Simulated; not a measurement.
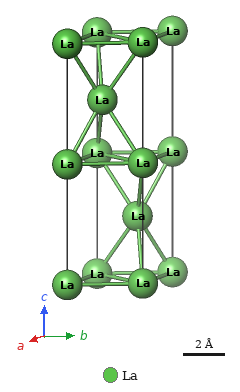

Starting structure of crystalline La (built on the dhcp type). A ball-and-stick model of the cell of the calculation, seen slightly off an axis.

All numbers below come from DFT PBE, scalar-relativistic, plane waves, PAW.

Input file:
```yaml
crystal:
  lattice:
    - [3.77, 0.0, 0.0]
    - [-1.885, 3.2649157723, 0.0]
    - [0.0, 0.0, 12.13]
  atoms:
    - { symbol: La, position: [0.0, 0.0, 0.0] }
    - { symbol: La, position: [0.0, 0.0, 0.5] }
    - { symbol: La, position: [0.3333333333, 0.6666666667, 0.25] }
    - { symbol: La, position: [0.6666666667, 0.3333333333, 0.75] }
basis:
  ecutwfc: 600
  ecutrho_ratio: 5
kpoints:
  mp_grid: { grid: [14, 14, 4] }
hamiltonian:
  xc: pbe
scf:
  occupations: { method: gaussian, width: 0.05 }
output:
  forces: true
  stress: true
  eigenvalues: true
relax:
  f_tol: 0.01
  max_steps: 60
  cell: { stress_tol: 0.04 }
```

What does the optimiser find from here?

Answer. After 2 accepted moves (3 points after the start) the energy has fallen by 0.8 meV per cell of the calculation. All forces vanish by symmetry, so only the cell relaxes. The pressure goes from −0.10 to 0.00 GPa. The SCF was repeated once at an unchanged geometry on a basis and grid sized afresh for the cell, which shifted the energy by less than 0.05 meV per cell of the calculation at most. The atoms keep their places relative to the cell (all moves are under 0.005 Å). Cell: a = b 3.770 → 3.774 Å (+0.1 %), c 12.130 → 12.060 Å (−0.6 %). Volume −0.4 %. Among the contacts that change: La1–La3 3.733 → 3.720 Å. The space group stays P6_3/mmc (No. 194). The run took roughly 2.6 core-minutes on a shared host.

The structure at the end:

```
La
1.0
     3.77350    0.00000    0.00000
    -1.88675    3.26795    0.00000
     0.00000    0.00000   12.05986
La
4
Direct
  0.00000 0.00000 0.00000
  0.00000 0.00000 0.50000
  0.33333 0.66667 0.25000
  0.66667 0.33333 0.75000
```
